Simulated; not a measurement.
# What LaH3 (model cell, started as ReO3 type) distorts into

Aim: this structure of LaH3 (model cell, started as ReO3 type) is to be tested for unstable modes, and one is followed downhill.

Method: DFT PBE, scalar-relativistic, plane waves, PAW.

The structure was built from a prototype and need not be the compound's stable phase.

**1. The structure**

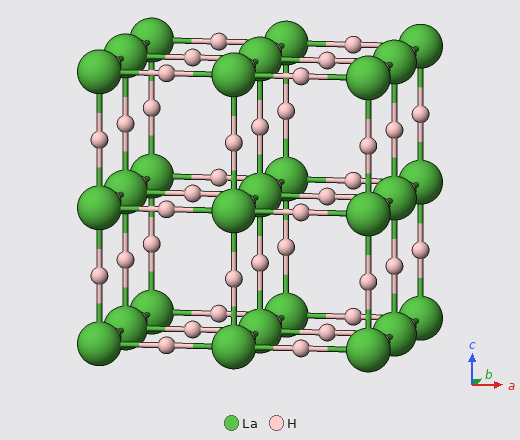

The cell as given, slightly off an axis (lanthanum green, hydrogen pink). 2×2×2 cells are drawn. Some periodic images of atoms are drawn too.

**2. Response at finite wavevector**

The cell comes from relaxations at this level that are not shown. Stability and thermal properties need the whole zone. Linear response on a 4×4×4 q mesh gives force constants as far as a supercell of that size would, and the tensors from the zone-centre run are typed in so that the long-range dipole term is interpolated apart.

Contents of input.yaml:

```yaml
crystal:
  lattice:
    - [4.6307254112, 0.0, 0.0]
    - [0.0, 4.6307254112, 0.0]
    - [0.0, 0.0, 4.6307254112]
  atoms:
    - { symbol: La, position: [0.0, 0.0, 0.0] }
    - { symbol: H, position: [0.5, 0.0, 0.0] }
    - { symbol: H, position: [0.0, 0.5, 0.0] }
    - { symbol: H, position: [0.0, 0.0, 0.5] }
kpoints:
  mp_grid: { grid: [8, 8, 8] }
hamiltonian:
  xc: pbe
scf:
  occupations: { method: fixed }
output:
  eigenvalues: true
phonons:
  method: dfpt
  qmesh: [4, 4, 4]
  temperatures: { t_max: 1000, t_step: 50 }
  qpath:
    path:
      - [[0.0, 0.0, 0.0], [0.0, 0.5, 0.0], [0.5, 0.5, 0.0], [0.0, 0.0, 0.0], [0.5, 0.5, 0.5], [0.0, 0.5, 0.0]]
      - [[0.5, 0.5, 0.5], [0.5, 0.5, 0.0]]
    npoints: 10
  non_analytic_term:
    high_frequency_dielectric_tensor: [[3.1192, 0.0, 0.0], [0.0, 3.1192, 0.0], [0.0, 0.0, 3.1192]]
    born_effective_charges:
      - { species: La, tensor: [[3.2115, 0.0, 0.0], [0.0, 3.2115, 0.0], [0.0, 0.0, 3.2115]] }
      - { species: H, tensor: [[-1.8968, 0.0, 0.0], [0.0, -0.6573, 0.0], [0.0, 0.0, -0.6573]] }
      - { species: H, tensor: [[-0.6573, 0.0, 0.0], [0.0, -1.8968, 0.0], [0.0, 0.0, -0.6573]] }
      - { species: H, tensor: [[-0.6573, 0.0, 0.0], [0.0, -0.6573, 0.0], [0.0, 0.0, -1.8968]] }
    source: "zone-centre run at this cell"
```

On the command line:

```sh
$ dft run input.yaml --threads 4 --pin off --max-ram 7168MiB --backend cpu --events-out ev --progress --plain --runs-dir out
```

Numbers of over 12 decimals in the logs are rounded to 6 here.

The log of the run:

```text
Engine: dft, aarch64-unknown-linux-gnu
Pseudopotentials: kind: paw
Pseudopotential: La, paw, valence charge 11, recommended cutoff 420 eV (normal), La.paw
Pseudopotential: H, paw, valence charge 1, recommended cutoff 420 eV (normal), H.paw
Functional definition: PBE
  parameter kappa = 0.804
  parameter beta = 0.066725
  exchange = pbe_x(kappa = kappa, mu = beta*pi^2/3)
  correlation = pbe_c(beta = beta)
Crystal: 4 atoms, lattice volume = 99.300 Å³
Basis set: ecut = 420 eV, 1935 PW (Γ), exchange–correlation on 64×64×64 points (8 copies of the dense FFT grid, shifted against one another)
Bands: 11, of which v1, the nominal top of the filled ones, is band 7 counted from 1 (6 counted from 0)
Symmetry: 48 space group operations
k-points: 35 of 512
Non-local potential: La, projectors of the file, l = 0: 3, l = 1: 2, l = 2: 2, l = 3: 3
Non-local potential: H, projectors of the file, l = 0: 2, l = 1: 1
PAW form: soft (Blöchl's): semilocal exchange-correlation on the pseudo side does not see the compensation charge
PAW one-centre angular grid: La, 590 points (default); XC on 64 Gauss nodes
PAW one-centre angular grid: H, 110 points (default); XC on 64 Gauss nodes
Initial density: superposition of atomic densities (neutral atoms: chi_scale 0, normalization atom), corrected by the library's trained network
Initial wavefunctions: pseudopotential atomic-orbital guess
Functional: x = pbe(κ = 0.804, μ = 0.219515), c = pbe(β = 0.066725)
SCF iter   1: F=—  HF=-6298.239730 eV  |F-HF|=—  |Δ(HF+E_count)|=         —  Δρ=7.32e-3  dr2=6.16e-2  ethr=1.77e-3  ⟨swp⟩=3.1  Hψ=1838  notcnv=0  defer=2
preconditioner: auto → Resta (q_TF=auto, 1.968 Å⁻¹)  ε∞=5.1  [insulator: Δε(μ)=2.283 eV  Ē_g=4.520 eV  n_scr=18 (ndim 8)  ℏωp=9.1 eV  f_vac=0.145  ε∞_Penn≈5.1  vacuum switching on, ρ_ref=1.5e-3 e/Å³]
SCF iter   2: F=—  HF=-6298.223978 eV  |F-HF|=—  |Δ(HF+E_count)|=   1.58e-2  Δρ=2.84e-3  dr2=1.20e-2  ethr=4.40e-4  ⟨swp⟩=3.8  Hψ=1022  notcnv=0  defer=31
SCF iter   3: F=—  HF=-6298.222455 eV  |F-HF|=—  |Δ(HF+E_count)|=   1.52e-3  Δρ=8.46e-4  dr2=2.02e-3  ethr=8.54e-5  ⟨swp⟩=2.5  Hψ=598  notcnv=0  defer=46
SCF iter   4: F=—  HF=-6298.222664 eV  |F-HF|=—  |Δ(HF+E_count)|=   2.08e-4  Δρ=1.99e-4  dr2=7.90e-5  ethr=1.45e-5  ⟨swp⟩=2.7  Hψ=624  notcnv=0  defer=55
SCF iter   5: F=—  HF=-6298.222817 eV  |F-HF|=—  |Δ(HF+E_count)|=   1.54e-4  Δρ=6.40e-5  dr2=5.81e-6  ethr=5.64e-7  ⟨swp⟩=2.3  Hψ=654  notcnv=0  defer=56
SCF iter   6: F=—  HF=-6298.222834 eV  |F-HF|=—  |Δ(HF+E_count)|=   1.62e-5  Δρ=1.17e-5  dr2=2.56e-7  ethr=4.15e-8  ⟨swp⟩=2.5  Hψ=641  notcnv=0  defer=20
SCF iter   7: F=—  HF=-6298.222835 eV  |F-HF|=—  |Δ(HF+E_count)|=   1.16e-6  Δρ=2.93e-6  dr2=9.71e-9  ethr=1.83e-9  ⟨swp⟩=2.0  Hψ=497  notcnv=0  defer=1
SCF iter   8: F=—  HF=-6298.222835 eV  |F-HF|=—  |Δ(HF+E_count)|=   6.75e-8  Δρ=4.34e-7  dr2=2.35e-10  ethr=6.93e-11  ⟨swp⟩=2.0  Hψ=534  notcnv=0  defer=1
SCF iter   9: F=-6298.222835 eV  HF=-6298.222835 eV  |F-HF|=5.64e-11  |Δ(HF+E_count)|=   2.01e-9  Δρ=8.29e-8  dr2=5.71e-12  ethr=1.00e-12  ⟨swp⟩=5.6  Hψ=2469  notcnv=0
SCF 1 converged in 9 iterations: F = -6298.222835 eV  dr2 = 5.71e-12
  greatest PAW one-centre occupation: 0.973 electrons in one spin orbital (limit 2), on the La atom at site 0 (counted from 0), in its partial waves of l = 0
NSCF: frozen V_eff on 35 k-points
NSCF: frozen V_eff on 125 k-points
DFPT response loops at q = (0, 0, 0) (fractional): preconditioner auto → none (the input reference at scf.mixing.eps_inf says where Resta's filter doesn't serve); β = 0.50; Broyden in place of MSR1
NSCF: frozen V_eff on 400 k-points
DFPT response loops at q = (0, 0, 0.25) (fractional): mixed as the last ones told, above
NSCF: frozen V_eff on 250 k-points
DFPT response loops at q = (0, 0, -0.5) (fractional): mixed as the last ones told, above
NSCF: frozen V_eff on 640 k-points
DFPT response loops at q = (0, 0.25, 0.25) (fractional): mixed as the last ones told, above
NSCF: frozen V_eff on 400 k-points
DFPT response loops at q = (0, 0.25, -0.5) (fractional): mixed as the last ones told, above
NSCF: frozen V_eff on 250 k-points
DFPT response loops at q = (0, -0.5, -0.5) (fractional): mixed as the last ones told, above
NSCF: frozen V_eff on 1024 k-points
DFPT response loops at q = (0.25, 0.25, 0.25) (fractional): mixed as the last ones told, above
NSCF: frozen V_eff on 640 k-points
DFPT response loops at q = (0.25, 0.25, -0.5) (fractional): mixed as the last ones told, above
NSCF: frozen V_eff on 400 k-points
DFPT response loops at q = (0.25, -0.5, -0.5) (fractional): mixed as the last ones told, above
NSCF: frozen V_eff on 250 k-points
DFPT response loops at q = (-0.5, -0.5, -0.5) (fractional): mixed as the last ones told, above
SCF converged after 9 iterations
Free energy (F): -6298.222835 eV
Harris-Foulkes:  -6298.222835 eV  (|F-HF|=5.64e-11)
Internal energy: -6298.222835 eV  (E = F + TS)
E sigma→0 (E₀):  -6298.222835 eV
Fermi energy:    0.765090 eV
--- Per-component energies (eV) ---
  E_band       = -150.419345
  E_kinetic    = 229.224186
  E_local      = -731.428249  (includes V_loc(G=0)·N_el)
  E_nonlocal   = 101.055828
  E_hartree    = 248.618743
  E_xc         = -164.527509
  E_vxc        = -179.675630  (∫ρ·V_xc dr)
  E_paw        = -5418.868563  (= ΣΔE_a)
  E_vpaw       = -66.829240  (= ΣTr[D̂ρ^β])
  E_aug_tail   = -0.003717  (compensation charges beyond the density's cutoff)
  E_ewald      = -562.293553
  E_smearing   = -0.000000  (= −TS)
  E_closure    = 0.000000  (closes the sum)
  Σ components = -6298.222835   (vs F -6298.222835, Δ=0.00e0)
--- Band table (eV; the first three rows and the last of 35) ---
  k-point 0: bands = [... 3 lower, -14.3197, -1.8632, -1.2082, -1.2082, 3.9834, 3.9834, 3.9834, 4.0046]
  k-point 1: bands = [... 3 lower, -14.3185, -1.7712, -1.1973, -1.0607, 3.9757, 3.9858, 3.9871, 3.9871]
  k-point 2: bands = [... 3 lower, -14.3157, -1.6185, -1.1705, -0.5729, 3.9364, 3.9564, 3.9932, 3.9932]
  k-point 34: bands = [... 3 lower, -14.4902, 0.7651, 0.7651, 0.7651, 3.3175, 3.3175, 3.3175, 3.9511]
--- Phonons (Γ-DFPT): 3 representative perturbations + reference (Σ response iterations 9) ---
  ASR residual: 1.078e-4 → 0.000e0 eV/Å²; symmetrization residual: 1.083e-7 eV/Å²
  ASR residual per site (eV/Å²): 1.08e-4 1.49e-5 1.49e-5 1.49e-5
  Γ frequencies (cm⁻¹): -254.33 -254.33 -254.33 0.00 0.00 0.00 46.31 46.31 46.31 1140.25 1140.25 1140.25
--- Phonons (arbitrary-q DFPT): 10 irreducible q on the 4×4×4 mesh ---
  q = [0.0000, 0.0000, 0.0000] (star 1, of the zone-centre solve; hermiticity 4.53e-8, symmetrization 1.58e-12): -254.33 -254.33 -254.33 -0.00 0.00 0.00 46.31 46.31 46.31 1140.25 1140.25 1140.25
  q = [0.0000, 0.0000, 0.2500] (star 6, 7 solved perturbations in 1240 linear systems a pass and spin channel, the states on 200 of 512 k-point pairs; hermiticity 2.96e-8, symmetrization 1.66e-13): -204.23 -204.23 -189.46 -20.21 -20.21 79.09 224.70 224.70 403.22 1139.84 1139.84 1429.23
  q = [0.0000, 0.0000, -0.5000] (star 3, 7 solved perturbations in 775 linear systems a pass and spin channel, the states on 125 of 512 k-point pairs; hermiticity 2.73e-8, symmetrization 6.38e-10): -200.16 -200.16 -92.74 -28.21 -28.21 104.92 338.60 338.60 456.46 1139.42 1139.42 1470.03
  q = [0.0000, 0.2500, 0.2500] (star 12, 7 solved perturbations in 1960 linear systems a pass and spin channel, the states on 320 of 512 k-point pairs; hermiticity 4.23e-8, symmetrization 1.73e-14): -163.27 -29.14 49.23 79.02 154.37 157.65 200.97 237.03 480.61 1139.47 1254.51 1448.08
  q = [0.0000, 0.2500, -0.5000] (star 12, 12 solved perturbations on 200 of 512 k-point pairs; hermiticity 2.85e-8, symmetrization 1.09e-8): -43.80 -35.97 35.85 106.40 148.16 191.42 292.91 333.31 533.14 1139.09 1281.25 1482.53
  q = [0.0000, -0.5000, -0.5000] (star 3, 7 solved perturbations in 775 linear systems a pass and spin channel, the states on 125 of 512 k-point pairs; hermiticity 1.43e-8, symmetrization 5.11e-9): -40.24 92.48 92.48 136.80 259.61 259.61 327.94 327.94 581.88 1138.76 1340.81 1505.29
  q = [0.2500, 0.2500, 0.2500] (star 8, 3 solved perturbations in 1088 linear systems a pass and spin channel, the states on 512 of 512 k-point pairs; hermiticity 2.81e-8, symmetrization 4.43e-14): -148.79 12.80 12.80 88.25 88.25 91.66 382.44 382.44 493.80 1254.34 1254.34 1465.80
  q = [0.2500, 0.2500, -0.5000] (star 12, 7 solved perturbations in 1960 linear systems a pass and spin channel, the states on 320 of 512 k-point pairs; hermiticity 3.13e-8, symmetrization 3.22e-9): -88.99 14.25 84.52 87.04 107.01 182.46 398.87 464.19 533.56 1254.18 1295.80 1495.48
  q = [0.2500, -0.5000, -0.5000] (star 6, 7 solved perturbations in 1240 linear systems a pass and spin channel, the states on 200 of 512 k-point pairs; hermiticity 2.03e-8, symmetrization 1.33e-9): 82.64 90.56 90.56 133.40 142.98 142.98 480.93 480.93 566.29 1270.79 1340.73 1516.71
  q = [-0.5000, -0.5000, -0.5000] (star 1, 3 solved perturbations in 275 linear systems a pass and spin channel, the states on 125 of 512 k-point pairs; hermiticity 7.76e-9, symmetrization 3.87e-9): 121.10 121.10 121.10 129.91 129.91 129.91 550.23 550.23 550.23 1340.65 1340.65 1534.21
  sum rule: each row above includes the acoustic sum rule's correction from the zone centre's row sums; it moved no ω² by more than (2.00 cm⁻¹)²
  mesh force constants: q→R imaginary residual 4.02e-43; ASR residual 1.078e-4 → 0.000e0 eV/Å²; symmetrization residual 5.329e-15 eV/Å²
  interpolated dispersion: 63 rows × 12 modes
  density of states and harmonic sums: on the 16×16×16 q-mesh, interpolated from the force constants of a 4×4×4 supercell (with the dipole–dipole term of supplied tensors)
  largest difference from the sums on the solved wave vectors: F 1.02e-2 eV, S 1.62e-5 and C_V 6.70e-6 eV/K
  zero-point energy: 0.342837 eV/cell   skipped modes (ω ≤ 0): 325, of them read as no rigid motion or as one in doubt: 322 (1.875e0 modes/cell left out, lowest -254.33 cm⁻¹)   left out of the sums: 1.56e-1 of the cell's modes: C_V's classical limit lies that fraction below 3 k_B per atom; for a crystal, a wire or a layer, F and S can be off by more, and a phonons.interpolated_qmesh denser along its periods is the remedy for the sampling
```

Wall time 3.6 min (4 threads of Arm Neoverse V2, shared host); peak memory 1.5 GiB; 14 min of CPU time.

Reading the cycles: dr2 is the Hartree energy of the density residual (eV), the measure of convergence; HF is the Harris–Foulkes estimate of the energy, which meets the free energy F at convergence.

Numbers from this step:

| Quantity | Value |
| --- | --- |
| gap on the k-mesh | 2.199 eV |
| volume per atom | 24.82 Å³ |
| sum-rule residual before enforcement | 1.08e-4 eV/Å² |
| lowest frequency on the path | -254.3 cm⁻¹ |
| point group | m-3m |
| highest frequency on the path or at a solved wavevector | 1534 cm⁻¹ |
| highest optical mode at the zone centre (no LO-TO term) | 1140 cm⁻¹ |
| lowest optical zone-centre mode | -254.3 cm⁻¹ |
| lowest mode on the q mesh (acoustic modes at Γ apart) | -254.3 cm⁻¹ |

Frequencies (cm⁻¹) solved at each irreducible wavevector; negative means imaginary. Frequencies by wavevector, by row:

| q in reciprocal lattice units | star | mode 1 | mode 2 | mode 3 | mode 4 | mode 10 | mode 11 | mode 12 |
| --- | --- | --- | --- | --- | --- | --- | --- | --- |
| 0 0 0 | 1 | -254.3 | -254.3 | -254.3 | 0 | 1140 | 1140 | 1140 |
| 0 0 0.25 | 6 | -204.2 | -204.2 | -189.5 | -20.2 | 1140 | 1140 | 1429 |
| 0 0 -0.5 | 3 | -200.2 | -200.2 | -92.7 | -28.2 | 1139 | 1139 | 1470 |
| 0 0.25 0.25 | 12 | -163.3 | -29.1 | 49.2 | 79 | 1140 | 1254 | 1448 |
| 0 0.25 -0.5 | 12 | -43.8 | -36 | 35.9 | 106.4 | 1139 | 1281 | 1482 |
| 0 -0.5 -0.5 | 3 | -40.2 | 92.5 | 92.5 | 136.8 | 1139 | 1341 | 1505 |
| 0.25 0.25 0.25 | 8 | -148.8 | 12.8 | 12.8 | 88.2 | 1254 | 1254 | 1466 |
| 0.25 0.25 -0.5 | 12 | -89 | 14.2 | 84.5 | 87 | 1254 | 1296 | 1496 |
| 0.25 -0.5 -0.5 | 6 | 82.6 | 90.6 | 90.6 | 133.4 | 1271 | 1341 | 1517 |
| -0.5 -0.5 -0.5 | 1 | 121.1 | 121.1 | 121.1 | 129.9 | 1341 | 1341 | 1534 |

Interpolated from a 4×4×4 q mesh, with the LO-TO term (at Γ the limit along the path; where Γ stands inside the path, tables give the limit on arrival). The phonon branches at the labelled points (cm⁻¹):

| point | branch 1 | branch 2 | branch 3 | branch 4 | branch 9 | branch 10 | branch 11 | branch 12 |
| --- | --- | --- | --- | --- | --- | --- | --- | --- |
| Γ | -254 | -254 | -254 | 0 | 321 | 1140 | 1140 | 1384 |
| X | -200 | -200 | -93 | -28 | 456 | 1139 | 1139 | 1470 |
| M | -40 | 92 | 92 | 137 | 582 | 1139 | 1341 | 1505 |
| Γ | -254 | -254 | -254 | 0 | 321 | 1140 | 1140 | 1384 |
| R | 121 | 121 | 121 | 130 | 550 | 1341 | 1341 | 1534 |
| X | -200 | -200 | -93 | -28 | 456 | 1139 | 1139 | 1470 |
| jump to R | 121 | 121 | 121 | 130 | 550 | 1341 | 1341 | 1534 |
| M | -40 | 92 | 92 | 137 | 582 | 1139 | 1341 | 1505 |

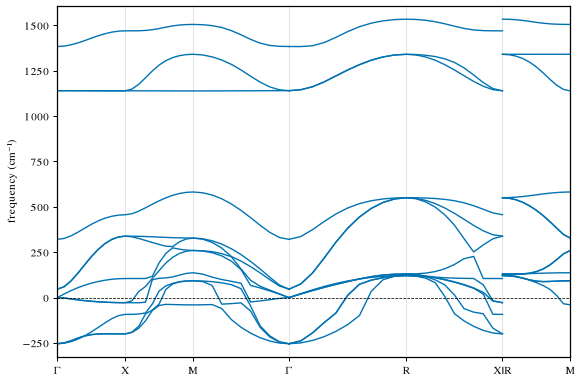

Phonon branches along the path.

Symmetry leaves 10 wavevectors to solve. The lowest mode among them, the acoustic zeros apart, lies at Γ and is imaginary, 254.3i cm⁻¹, so the energy falls along it.

**3. The mode frozen in, largest atomic shift 0 Å**

The mode followed lies at Γ with frequency 254.3i cm⁻¹ and is 3-fold degenerate, the softest among the wavevectors solved. At small amplitude the distorted cell has space group no. 38 by a symmetry search on the positions. The undistorted cell that holds it gives the zero of energy on the same k mesh.

input.yaml, the sections that differ from step 2:

```yaml
scf:
  occupations: { method: gaussian, width: 0.02 }
output:
  forces: true
  stress: true
  eigenvalues: true
# crystal, kpoints, hamiltonian: as in step 2
# phonons: removed
```

The log of the run:

```text
[...]
Crystal: 4 atoms, lattice volume = 99.300 Å³
Basis set: ecut = 420 eV, 1935 PW (Γ), exchange–correlation on 64×64×64 points (8 copies of the dense FFT grid, shifted against one another)
Bands: 11, of which v1, the nominal top of the filled ones, is band 7 counted from 1 (6 counted from 0)
Symmetry: 48 space group operations
[...]
k-points: 35 of 512
[...]
--- Band table (eV; the first three rows and the last of 35) ---
  k-point 0: bands = [... 3 lower, -14.3197, -1.8631, -1.2082, -1.2082, 3.9835, 3.9835, 3.9835, 4.0046]
  k-point 1: bands = [... 3 lower, -14.3185, -1.7711, -1.1972, -1.0606, 3.9757, 3.9858, 3.9871, 3.9871]
  k-point 2: bands = [... 3 lower, -14.3157, -1.6184, -1.1705, -0.5729, 3.9364, 3.9564, 3.9932, 3.9932]
  k-point 34: bands = [... 3 lower, -14.4902, 0.7651, 0.7651, 0.7651, 3.3176, 3.3176, 3.3176, 3.9512]
[key lines of the parts left out:]
SCF converged after 7 iterations
Free energy (F): -6298.222835 eV
Fermi energy:    1.864364 eV
P = ⅓ Tr σ = -0.0038 GPa (-0.038 kbar)
```

Run time: 0.65 s. Hardware: 4 threads; peak memory 0.38 GiB; 2.1 s of CPU time.

Numbers from this step:

```yaml
pressure: -0.003839 GPa
energy_from_the_undistorted_cell: 0 meV/atom
```

At this level the gap is 2.20 eV on the k-mesh of the self-consistent run, which can miss the band edges.

**4. The mode frozen in, largest atomic shift 0.32 Å**

The atoms are moved along the unstable eigenvector, the largest shift by 0.32 Å, with the cell fixed.

Contents of input.yaml:

```yaml
crystal:
  lattice:
    - [4.6307254112, 0.0, 0.0]
    - [0.0, 4.6307254112, 0.0]
    - [0.0, 0.0, 4.6307254112]
  atoms:
    - { symbol: La, position: [0.0, 0.0, 0.0] }
    - { symbol: H, position: [0.5, -0.0488636552, -0.0488636552] }
    - { symbol: H, position: [0.0, 0.5, 0.0488636552] }
    - { symbol: H, position: [0.0, 0.0488636552, 0.5] }
kpoints:
  mp_grid: { grid: [8, 8, 8] }
hamiltonian:
  xc: pbe
scf:
  occupations: { method: gaussian, width: 0.02 }
output:
  forces: true
  stress: true
  eigenvalues: true
  write_density: true
  write_potential: true
  elf: true
  volumetric_format: npy
```

The log of the run:

```text
[...]
Crystal: 4 atoms, lattice volume = 99.300 Å³
Basis set: ecut = 420 eV, 1935 PW (Γ), exchange–correlation on 64×64×64 points (8 copies of the dense FFT grid, shifted against one another)
Bands: 11, of which v1, the nominal top of the filled ones, is band 7 counted from 1 (6 counted from 0)
Symmetry: 4 space group operations
[...]
k-points: 105 of 512 (time reversal used)
[...]
--- Band table (eV; the first three rows and the last of 105) ---
  k-point 0: bands = [... 3 lower, -14.3644, -1.8715, -1.1236, -1.0985, 3.8925, 3.9044, 3.9061, 3.9262]
  k-point 1: bands = [... 3 lower, -14.3639, -1.7757, -1.1104, -0.9635, 3.8860, 3.9043, 3.9096, 3.9166]
  k-point 2: bands = [... 3 lower, -14.3611, -1.6037, -1.0839, -0.5149, 3.8589, 3.8816, 3.9100, 3.9154]
  k-point 104: bands = [... 3 lower, -14.5276, 0.5963, 0.6103, 0.8249, 3.3067, 3.4307, 3.4430, 3.8713]
[key lines of the parts left out:]
SCF converged after 7 iterations
Free energy (F): -6298.238275 eV
Fermi energy:    1.924025 eV
P = ⅓ Tr σ = -0.6954 GPa (-6.954 kbar)
```

Wall time 3.5 s (4 threads); peak memory 0.49 GiB; 13 s of CPU time.

Numbers from this step:

```yaml
pressure: -0.6954 GPa
gap_on_the_k_mesh: 2.198 eV
energy_from_the_undistorted_cell: -3.86 meV/atom
```

The energy, extrapolated to zero smearing, is -3.86 meV/atom against the undistorted cell.

The run ends at a pressure of -0.70 GPa, with forces up to 0.020 eV/Å.

**5. Energy along the mode, all amplitudes (two of the runs are shown above)**

An imaginary frequency means negative curvature, so the energy should fall and then rise again as anharmonic terms take over.

This step gave:

```yaml
depth_at_the_lowest_point_sampled: 3.86 meV/atom
largest_atomic_shift_at_that_point: 0.32 Å
```

The energy from the parent by largest atomic shift:

| largest atomic shift (Å) | energy from the parent (meV/atom) |
| --- | --- |
| 0.000 | 0 |
| 0.040 | -0.095 |
| 0.080 | -0.374 |
| 0.140 | -1.09 |
| 0.220 | -2.37 |
| 0.320 | -3.86 |
| 0.450 | -3.83 |
| 0.600 | 2.24 |

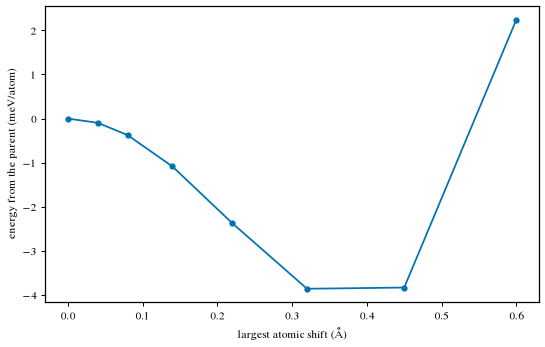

Energy from the parent, plotted against largest atomic shift.

Displacement at unit largest shift by atom:

| atom | x (Å) | y (Å) | z (Å) | size |
| --- | --- | --- | --- | --- |
| La1 | 0.000 | 0.000 | 0.000 | 0.000 |
| H2 | 0.000 | -0.707 | -0.707 | 1.000 |
| H3 | 0.000 | 0.000 | 0.707 | 0.707 |
| H4 | 0.000 | 0.707 | 0.000 | 0.707 |

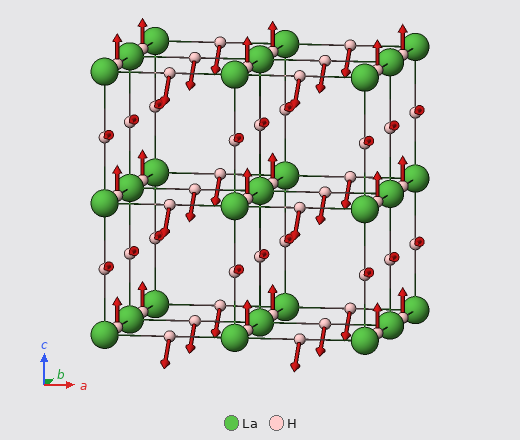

Displacement at unit largest shift as arrows, the longest 1.000 Å. 2×2×2 cells are drawn. Some periodic images of atoms are drawn too.

The lowest of the steps tried is at 0.32 Å, 3.86 meV/atom below the parent; the bottom of the well need not coincide with a step.

(Continued in part 2 of 3.)

[Logs are printed without paths, hosts, clocks, repeated set-up lines and the standing remarks that a program may print on its own settings, such as how far it seeks lower states.]

[Hosts, paths, dates, database ids (printed as entryN), source tags and the programs' standing remarks are cut or masked in the printed files.]
